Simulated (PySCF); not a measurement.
# C₂H₈GeS: core binding energies at several levels of theory

How much do the core binding energies of C₂H₈GeS (`C[S][GeH2][CH3]`) depend on the level of theory, and what does each level cost?

The runs use PySCF 2.14.0, with density-fitted response routines of our own; the level of theory stands in each step. All values are computed, except where a source is named. Atoms are numbered from 0 throughout.

## (1) Starting geometry

12 atoms, charge 0, multiplicity 1; geometry from: GFN2-xTB. The atoms were then displaced at random by about 0.01 Å, so the start is not that level's minimum.

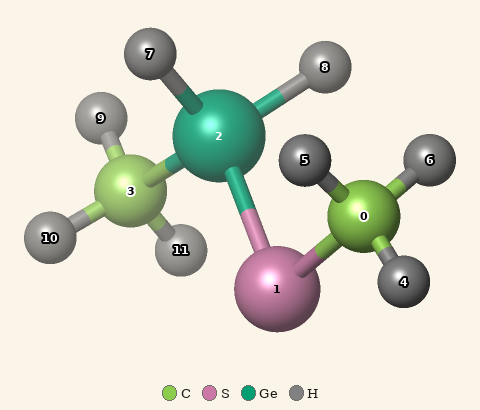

As it starts; carbon green, sulfur pink, germanium teal, hydrogen grey, atoms numbered.

## (2) Optimising the geometry at PBE0-D3(BJ)/def2-SVP

Job settings and geometry (Å):

```
{"job": {"xc": "PBE0", "basis": "def2-SVP", "d3": "d3bj", "grid": 1, "shake": 0.01, "kind": "geom"}, "charge": 0, "multiplicity": 1}
C      2.494270    -0.033130    -0.015140
S      1.016660    -0.923460     0.606140
Ge    -0.615190     0.360600    -0.201700
C     -2.304500    -0.424060     0.257320
H      3.340100    -0.611940     0.223650
H      2.533690     0.968610     0.459720
H      2.412040     0.104480    -1.096900
H     -0.423150     1.774320     0.351980
H     -0.395290     0.507550    -1.671540
H     -3.151670     0.163290    -0.141820
H     -2.466720    -0.479550     1.348530
H     -2.400530    -1.434990    -0.129280
```

Command:

```sh
$ OMP_NUM_THREADS=1 python probes_run.py task.json out
```

This one command runs all jobs of the session in turn.

What it wrote:

```text
step   0  E = -2555.29949250  max force = 0.040195
step   1  E = -2555.30343572  max force = 0.010818
step   2  E = -2555.30390401  max force = 0.002838
step   3  E = -2555.30395142  max force = 0.000599
step   4  E = -2555.30398030  max force = 0.001673
step   5  E = -2555.30399119  max force = 0.001559
step   6  E = -2555.30399480  max force = 0.000600
step   7  E = -2555.30399684  max force = 0.000125
optimisation converged
```

Run time: 54 s. Hardware: 1 thread of Arm Neoverse V1, shared host; peak memory 0.47 GiB.

Relaxation path:

```csv
step,energy from step 0 (eV),largest force component (eV/Å)
0,0.0000,2.0669
1,-0.1073,0.5563
2,-0.1200,0.1459
3,-0.1213,0.0308
4,-0.1221,0.0860
5,-0.1224,0.0802
6,-0.1225,0.0309
7,-0.1226,0.0064
```

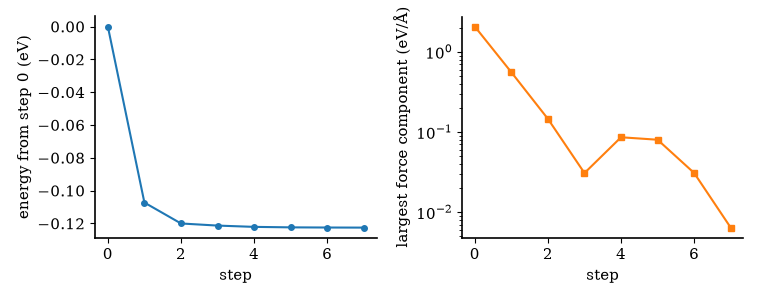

Energy and force, step by step.

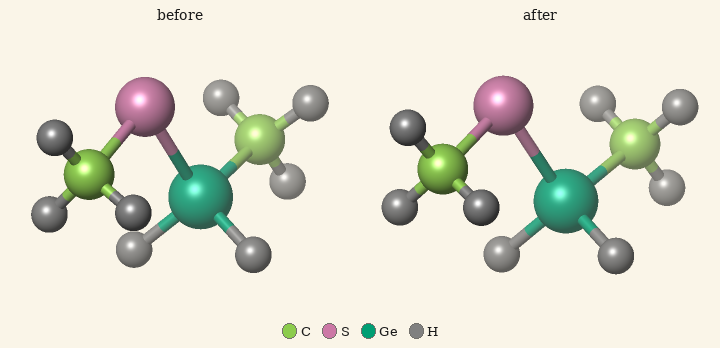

Before and after, at one scale.

Close pairs (by a distance rule), those that changed most:

| bond | before (Å) | after (Å) | change (Å) |
| --- | --- | --- | --- |
| Ge2–H8 | 1.493 | 1.545 | +0.052 |
| C0–H4 | 1.052 | 1.099 | +0.047 |
| Ge2–C3 | 1.918 | 1.946 | +0.027 |
| Ge2–H7 | 1.530 | 1.545 | +0.015 |
| C0–S1 | 1.834 | 1.820 | -0.014 |
| C3–H11 | 1.087 | 1.099 | +0.013 |
| C0–H5 | 1.109 | 1.100 | -0.010 |
| C0–H6 | 1.094 | 1.100 | +0.006 |

The final coordinates are the input of the step that follows.

```
                         at the end point                value
  point group (found at 0.08 Å tolerance)                   Cs
rotational constants (GHz, main isotopes)  8.117, 1.990, 1.665
                        dipole moment (D)                 1.12
```

## (3) Core-electron binding energies: SCAN, X2C

Job settings and geometry (Å):

```
{"job": {"kind": "xps"}, "charge": 0, "multiplicity": 1}
C      2.445413    -0.234658    -0.163538
S      0.942542    -1.026863     0.488313
Ge    -0.593400     0.434599    -0.183929
C     -2.306964    -0.252784     0.429828
H      3.289423    -0.885911     0.103309
H      2.610875     0.754152     0.288377
H      2.411201    -0.138954    -1.258537
H     -0.279782     1.820273     0.423841
H     -0.544476     0.555139    -1.723918
H     -3.122385     0.412397     0.111023
H     -2.313917    -0.322574     1.526646
H     -2.481536    -1.253523     0.010065
```

With the program's defaults for keys left out, this is: delta-SCF UKS SCAN, pcX-2 on the ionised atom, pcseg-1 elsewhere, spin-free X2C.

What it wrote:

```text
ground state, core basis on atom 0 (C), 144 functions
  cycle   1  E = -2574.09954668  |g| = 4.60e-01
  cycle   2  E = -2574.04311426  |g| = 6.23e-01
  cycle   3  E = -2574.15746012  |g| = 5.51e-02
  cycle   4  E = -2574.15839850  |g| = 2.73e-02
  cycle   5  E = -2574.15864035  |g| = 9.20e-03
  cycle   6  E = -2574.15866531  |g| = 1.87e-03
  cycle   7  E = -2574.15866443  |g| = 6.26e-04
  cycle   8  E = -2574.15866401  |g| = 1.29e-04
  E(ground) = -2574.30798471 Eh
hole in C 1s of atom 0
  cycle   1  E = -2562.88219676  |g| = 1.50e+00
  cycle   2  E = -2561.85988047  |g| = 1.98e+00
  cycle   3  E = -2563.36288402  |g| = 4.20e-01
  cycle   4  E = -2563.42520285  |g| = 2.20e-01
  cycle   5  E = -2563.45370009  |g| = 6.13e-02
  cycle   6  E = -2563.45543946  |g| = 1.59e-02
  cycle   7  E = -2563.45558876  |g| = 6.03e-03
  cycle   8  E = -2563.45561926  |g| = 2.01e-03
  cycle   9  E = -2563.45562662  |g| = 1.07e-03
  cycle  10  E = -2563.45562548  |g| = 2.75e-04
  E(ion) = -2563.60572178 Eh   <S^2> = 0.7736   hole on atom = 1.000   binding energy = 291.223 eV
ground state, core basis on atom 1 (S), 155 functions
  cycle   1  E = -2574.30616159  |g| = 4.05e-01
  cycle   2  E = -2574.30591252  |g| = 4.71e-02
  cycle   3  E = -2574.30501338  |g| = 7.26e-02
  cycle   4  E = -2574.30653479  |g| = 4.72e-03
  cycle   5  E = -2574.30653674  |g| = 1.59e-03
  cycle   6  E = -2574.30653590  |g| = 2.54e-04
  E(ground) = -2574.44161654 Eh
hole in S 1s of atom 1
  cycle   1  E = -2482.08384407  |g| = 5.08e+00
  cycle   2  E = -2482.28999059  |g| = 2.22e+00
  cycle   3  E = -2482.67932827  |g| = 1.05e+00
  cycle   4  E = -2483.24546066  |g| = 3.48e-01
  cycle   5  E = -2483.30458079  |g| = 1.08e-01
  cycle   6  E = -2483.30999727  |g| = 3.45e-02
  cycle   7  E = -2483.31049316  |g| = 1.09e-02
  cycle   8  E = -2483.31054111  |g| = 6.30e-03
  cycle   9  E = -2483.31056314  |g| = 7.85e-04
  cycle  10  E = -2483.31056167  |g| = 3.89e-04
  E(ion) = -2483.43755304 Eh   <S^2> = 0.7515   hole on atom = 1.000   binding energy = 2476.347 eV
hole in S 2p of atom 1
  cycle   1  E = -2567.64409429  |g| = 1.53e+00
  cycle   2  E = -2567.47815819  |g| = 1.34e+00
  cycle   3  E = -2568.03470169  |g| = 3.17e-01
  cycle   4  E = -2568.08800809  |g| = 1.20e-01
  cycle   5  E = -2568.09467743  |g| = 5.14e-02
  cycle   6  E = -2568.09603317  |g| = 1.13e-02
  cycle   7  E = -2568.09609776  |g| = 4.38e-03
  cycle   8  E = -2568.09610933  |g| = 1.37e-03
  cycle   9  E = -2568.09610960  |g| = 7.25e-04
  cycle  10  E = -2568.09611070  |g| = 3.48e-04
  E(ion) = -2568.23778665 Eh   <S^2> = 0.7531   hole on atom = 1.001   binding energy = 168.815 eV
  2p3/2 = 168.581 eV   2p1/2 = 169.831 eV
ground state, core basis on atom 3 (C), 144 functions
  cycle   1  E = -2574.15885347  |g| = 6.08e-02
  cycle   2  E = -2574.15854432  |g| = 4.08e-02
  cycle   3  E = -2574.15881024  |g| = 2.82e-02
  cycle   4  E = -2574.15906330  |g| = 1.77e-03
  cycle   5  E = -2574.15906493  |g| = 5.03e-04
  cycle   6  E = -2574.15906431  |g| = 7.17e-05
  E(ground) = -2574.30841068 Eh
hole in C 1s of atom 3
  cycle   1  E = -2562.91136615  |g| = 1.50e+00
  cycle   2  E = -2561.76321232  |g| = 1.99e+00
  cycle   3  E = -2563.38407774  |g| = 4.17e-01
  cycle   4  E = -2563.43190129  |g| = 2.84e-01
  cycle   5  E = -2563.48325926  |g| = 7.99e-02
  cycle   6  E = -2563.48672116  |g| = 1.84e-02
  cycle   7  E = -2563.48694141  |g| = 6.85e-03
  cycle   8  E = -2563.48697367  |g| = 2.10e-03
  cycle   9  E = -2563.48697842  |g| = 1.49e-03
  cycle  10  E = -2563.48697905  |g| = 5.96e-04
  cycle  11  E = -2563.48698047  |g| = 1.81e-04
  E(ion) = -2563.63587725 Eh   <S^2> = 0.7683   hole on atom = 1.000   binding energy = 290.414 eV
```

Wall time 24 s (1 thread of Arm Neoverse V1, shared host); peak memory 0.47 GiB.

Binding energies by hole, beside the orbital energy of the ground state; the difference holds orbital relaxation and, for a density functional, its self-interaction error:

| hole | stands for | environment | ΔSCF (eV; 2p as the shell's mean) | −ε (eV) | ⟨S²⟩ |
| --- | --- | --- | --- | --- | --- |
| C1s on C0 | C0 | methyl carbon bonded to S | 291.22 | 274.5 | 0.774 |
| S1s on S1 | S1 | sulfur bonded to C, Ge | 2476.35 | 2414.5 | 0.752 |
| S2p on S1 | S1 | sulfur bonded to C, Ge | 169.00 | 157.6 | 0.753 |
| C1s on C3 | C3 | methyl carbon bonded to Ge | 290.41 | 273.7 | 0.768 |

With the spin-orbit splitting: S1 2p3/2 168.58, 2p1/2 169.83 eV. The table gives each 2p level as the mean over the whole 2p shell (two parts 2p3/2, one part 2p1/2), which differs a little from the single hole in the log.

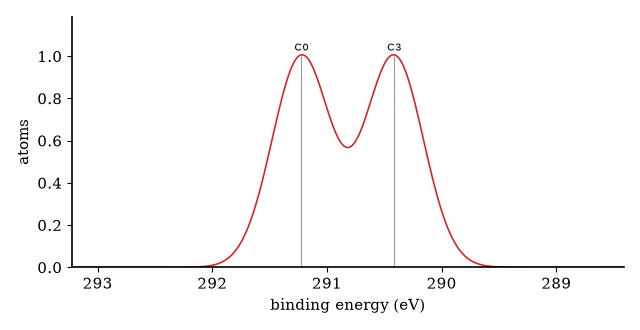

The C1s photoelectron lines, weighted by the number of atoms. Lines are broadened to a width of 0.60 eV (Gaussian).

## (4) Core holes by ΔSCF: B3LYP, X2C

Same as in step 3 but for these lines:

```diff
@@ -1,2 +1,2 @@
-{"job": {"kind": "xps"}, "charge": 0, "multiplicity": 1}
+{"job": {"kind": "xps", "xc": "B3LYP"}, "charge": 0, "multiplicity": 1}
 C      2.445413    -0.234658    -0.163538
```

Method: delta-SCF UKS B3LYP, pcX-2 on the ionised atom, pcseg-1 elsewhere, spin-free X2C.

What it wrote:

```text
ground state, core basis on atom 0 (C), 144 functions
  cycle   1  E = -2574.25374178  |g| = 3.77e-01
  cycle   2  E = -2574.23172149  |g| = 4.63e-01
  cycle   3  E = -2574.29453398  |g| = 2.84e-02
  cycle   4  E = -2574.29477783  |g| = 8.60e-03
  cycle   5  E = -2574.29480052  |g| = 2.33e-03
  cycle   6  E = -2574.29480129  |g| = 5.11e-04
  cycle   7  E = -2574.29480323  |g| = 1.74e-04
  E(ground) = -2574.29826066 Eh
hole in C 1s of atom 0
  cycle   1  E = -2563.02515688  |g| = 1.51e+00
  cycle   2  E = -2562.30621373  |g| = 1.85e+00
  cycle   3  E = -2563.54291889  |g| = 3.17e-01
  cycle   4  E = -2563.58194236  |g| = 1.23e-01
  cycle   5  E = -2563.59011770  |g| = 3.42e-02
  cycle   6  E = -2563.59070961  |g| = 7.68e-03
  cycle   7  E = -2563.59074924  |g| = 2.06e-03
  cycle   8  E = -2563.59075278  |g| = 9.13e-04
  cycle   9  E = -2563.59075467  |g| = 3.24e-04
  E(ion) = -2563.59427148 Eh   <S^2> = 0.7621   hole on atom = 1.000   binding energy = 291.270 eV
ground state, core basis on atom 1 (S), 155 functions
  cycle   1  E = -2574.42985705  |g| = 2.23e-01
  cycle   2  E = -2574.42995341  |g| = 3.87e-02
  cycle   3  E = -2574.42996277  |g| = 2.53e-02
  cycle   4  E = -2574.43007461  |g| = 5.94e-03
  cycle   5  E = -2574.43008499  |g| = 9.64e-04
  cycle   6  E = -2574.43008444  |g| = 8.70e-05
  E(ground) = -2574.43355478 Eh
hole in S 1s of atom 1
  cycle   1  E = -2482.28888011  |g| = 5.14e+00
  cycle   2  E = -2482.62855760  |g| = 2.18e+00
  cycle   3  E = -2483.14345783  |g| = 8.47e-01
  cycle   4  E = -2483.46161168  |g| = 2.78e-01
  cycle   5  E = -2483.50139058  |g| = 7.43e-02
  cycle   6  E = -2483.50404882  |g| = 1.76e-02
  cycle   7  E = -2483.50420306  |g| = 4.29e-03
  cycle   8  E = -2483.50421327  |g| = 7.38e-04
  cycle   9  E = -2483.50421424  |g| = 2.88e-04
  E(ion) = -2483.50769127 Eh   <S^2> = 0.7516   hole on atom = 1.000   binding energy = 2474.219 eV
hole in S 2p of atom 1
  cycle   1  E = -2567.79590963  |g| = 1.53e+00
  cycle   2  E = -2567.73945429  |g| = 1.25e+00
  cycle   3  E = -2568.20852298  |g| = 2.14e-01
  cycle   4  E = -2568.23122003  |g| = 9.65e-02
  cycle   5  E = -2568.23574755  |g| = 3.07e-02
  cycle   6  E = -2568.23625328  |g| = 2.12e-03
  cycle   7  E = -2568.23625642  |g| = 1.03e-03
  cycle   8  E = -2568.23625724  |g| = 2.73e-04
  E(ion) = -2568.23976755 Eh   <S^2> = 0.7519   hole on atom = 1.001   binding energy = 168.542 eV
  2p3/2 = 168.252 eV   2p1/2 = 169.483 eV
ground state, core basis on atom 3 (C), 144 functions
  cycle   1  E = -2574.29514518  |g| = 4.24e-02
  cycle   2  E = -2574.29511439  |g| = 1.86e-02
  cycle   3  E = -2574.29513605  |g| = 1.62e-02
  cycle   4  E = -2574.29520332  |g| = 1.04e-03
  cycle   5  E = -2574.29520375  |g| = 2.63e-04
  E(ground) = -2574.29863642 Eh
hole in C 1s of atom 3
  cycle   1  E = -2563.05146502  |g| = 1.51e+00
  cycle   2  E = -2562.51313575  |g| = 1.74e+00
  cycle   3  E = -2563.58811878  |g| = 2.65e-01
  cycle   4  E = -2563.61440904  |g| = 9.64e-02
  cycle   5  E = -2563.61968461  |g| = 2.82e-02
  cycle   6  E = -2563.62014914  |g| = 4.10e-03
  cycle   7  E = -2563.62016050  |g| = 1.79e-03
  cycle   8  E = -2563.62016204  |g| = 8.34e-04
  cycle   9  E = -2563.62016486  |g| = 4.00e-04
  E(ion) = -2563.62364402 Eh   <S^2> = 0.7603   hole on atom = 1.000   binding energy = 290.481 eV
```

Wall time 32 s (1 thread of Arm Neoverse V1, shared host); peak memory 0.58 GiB.

The holes in one table. −ε is the ground-state orbital energy:

| hole | stands for | environment | ΔSCF (eV; 2p as the shell's mean) | −ε (eV) | ⟨S²⟩ |
| --- | --- | --- | --- | --- | --- |
| C1s on C0 | C0 | methyl carbon bonded to S | 291.27 | 277.8 | 0.762 |
| S1s on S1 | S1 | sulfur bonded to C, Ge | 2474.22 | 2424.7 | 0.752 |
| S2p on S1 | S1 | sulfur bonded to C, Ge | 168.66 | 159.9 | 0.752 |
| C1s on C3 | C3 | methyl carbon bonded to Ge | 290.48 | 277.0 | 0.760 |

With the spin-orbit splitting: S1 2p3/2 168.25, 2p1/2 169.48 eV. The table gives each 2p level as the mean over the whole 2p shell (two parts 2p3/2, one part 2p1/2), which differs a little from the single hole in the log.

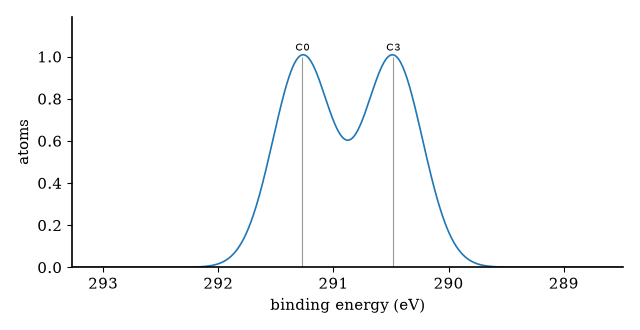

The C1s photoelectron lines, weighted by the number of atoms. Lines are broadened to a width of 0.60 eV (Gaussian).

## (5) X-ray photoelectron lines: PBE0, X2C

Same as in step 4 but for these lines:

```diff
@@ -1,2 +1,2 @@
-{"job": {"kind": "xps", "xc": "B3LYP"}, "charge": 0, "multiplicity": 1}
+{"job": {"kind": "xps", "xc": "PBE0"}, "charge": 0, "multiplicity": 1}
 C      2.445413    -0.234658    -0.163538
```

Level: delta-SCF UKS PBE0, pcX-2 on the ionised atom, pcseg-1 elsewhere, spin-free X2C.

What it wrote:

```text
ground state, core basis on atom 0 (C), 144 functions
  cycle   1  E = -2573.68160616  |g| = 3.27e-01
  cycle   2  E = -2573.67341388  |g| = 3.65e-01
  cycle   3  E = -2573.71290408  |g| = 2.39e-02
  cycle   4  E = -2573.71307559  |g| = 7.79e-03
  cycle   5  E = -2573.71309004  |g| = 2.23e-03
  cycle   6  E = -2573.71308949  |g| = 6.38e-04
  cycle   7  E = -2573.71309121  |g| = 1.80e-04
  E(ground) = -2573.71572769 Eh
hole in C 1s of atom 0
  cycle   1  E = -2562.46334952  |g| = 1.51e+00
  cycle   2  E = -2561.91609598  |g| = 1.72e+00
  cycle   3  E = -2562.98474783  |g| = 3.01e-01
  cycle   4  E = -2563.02206758  |g| = 1.00e-01
  cycle   5  E = -2563.02763519  |g| = 2.65e-02
  cycle   6  E = -2563.02800134  |g| = 6.59e-03
  cycle   7  E = -2563.02803211  |g| = 2.17e-03
  cycle   8  E = -2563.02803862  |g| = 9.65e-04
  cycle   9  E = -2563.02803960  |g| = 3.35e-04
  E(ion) = -2563.03074714 Eh   <S^2> = 0.7661   hole on atom = 1.000   binding energy = 290.753 eV
ground state, core basis on atom 1 (S), 155 functions
  cycle   1  E = -2573.84882617  |g| = 2.77e-01
  cycle   2  E = -2573.84890138  |g| = 3.14e-02
  cycle   3  E = -2573.84889514  |g| = 2.39e-02
  cycle   4  E = -2573.84900325  |g| = 5.05e-03
  cycle   5  E = -2573.84901025  |g| = 7.88e-04
  cycle   6  E = -2573.84901043  |g| = 9.99e-05
  E(ground) = -2573.85177549 Eh
hole in S 1s of atom 1
  cycle   1  E = -2481.72970596  |g| = 5.13e+00
  cycle   2  E = -2482.18895330  |g| = 2.05e+00
  cycle   3  E = -2482.67881070  |g| = 7.32e-01
  cycle   4  E = -2482.91489916  |g| = 2.34e-01
  cycle   5  E = -2482.94334755  |g| = 5.85e-02
  cycle   6  E = -2482.94499814  |g| = 1.26e-02
  cycle   7  E = -2482.94507549  |g| = 3.10e-03
  cycle   8  E = -2482.94507992  |g| = 5.84e-04
  cycle   9  E = -2482.94508139  |g| = 2.18e-04
  E(ion) = -2482.94785169 Eh   <S^2> = 0.7516   hole on atom = 1.000   binding energy = 2473.622 eV
hole in S 2p of atom 1
  cycle   1  E = -2567.22087188  |g| = 1.52e+00
  cycle   2  E = -2567.23822221  |g| = 1.16e+00
  cycle   3  E = -2567.63925745  |g| = 1.89e-01
  cycle   4  E = -2567.65734727  |g| = 8.20e-02
  cycle   5  E = -2567.66064242  |g| = 2.48e-02
  cycle   6  E = -2567.66096964  |g| = 1.86e-03
  cycle   7  E = -2567.66097018  |g| = 9.28e-04
  cycle   8  E = -2567.66097252  |g| = 2.33e-04
  E(ion) = -2567.66376737 Eh   <S^2> = 0.7522   hole on atom = 1.001   binding energy = 168.384 eV
  2p3/2 = 168.092 eV   2p1/2 = 169.319 eV
ground state, core basis on atom 3 (C), 144 functions
  cycle   1  E = -2573.71318722  |g| = 5.82e-02
  cycle   2  E = -2573.71317322  |g| = 1.72e-02
  cycle   3  E = -2573.71317738  |g| = 1.68e-02
  cycle   4  E = -2573.71325926  |g| = 1.14e-03
  cycle   5  E = -2573.71325838  |g| = 2.09e-04
  E(ground) = -2573.71588920 Eh
hole in C 1s of atom 3
  cycle   1  E = -2562.48974465  |g| = 1.51e+00
  cycle   2  E = -2562.11417463  |g| = 1.60e+00
  cycle   3  E = -2563.03046647  |g| = 2.47e-01
  cycle   4  E = -2563.05457304  |g| = 7.36e-02
  cycle   5  E = -2563.05752092  |g| = 2.29e-02
  cycle   6  E = -2563.05782824  |g| = 3.59e-03
  cycle   7  E = -2563.05783891  |g| = 1.71e-03
  cycle   8  E = -2563.05784290  |g| = 7.95e-04
  cycle   9  E = -2563.05784346  |g| = 3.55e-04
  E(ion) = -2563.06051360 Eh   <S^2> = 0.7635   hole on atom = 1.000   binding energy = 289.948 eV
```

It took 31 s on 1 thread of Arm Neoverse V1, shared host; peak memory 0.58 GiB.

Binding energies by hole, beside the orbital energy of the ground state; the difference holds orbital relaxation and, for a density functional, its self-interaction error:

| hole | stands for | environment | ΔSCF (eV; 2p as the shell's mean) | −ε (eV) | ⟨S²⟩ |
| --- | --- | --- | --- | --- | --- |
| C1s on C0 | C0 | methyl carbon bonded to S | 290.75 | 279.1 | 0.766 |
| S1s on S1 | S1 | sulfur bonded to C, Ge | 2473.62 | 2429.4 | 0.752 |
| S2p on S1 | S1 | sulfur bonded to C, Ge | 168.50 | 161.1 | 0.752 |
| C1s on C3 | C3 | methyl carbon bonded to Ge | 289.95 | 278.4 | 0.764 |

With the spin-orbit splitting: S1 2p3/2 168.09, 2p1/2 169.32 eV. The table gives each 2p level as the mean over the whole 2p shell (two parts 2p3/2, one part 2p1/2), which differs a little from the single hole in the log.

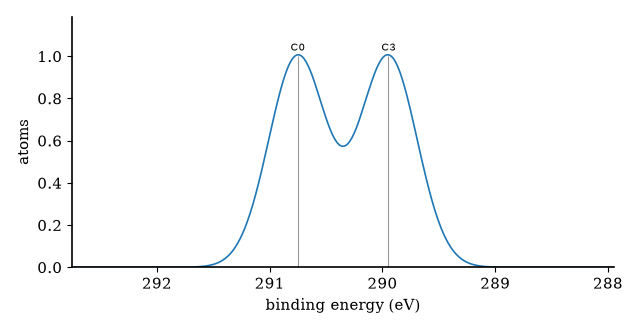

The C1s photoelectron lines, weighted by the number of atoms. Lines are broadened to a width of 0.60 eV (Gaussian).

(Continued in part 2 of 3.)
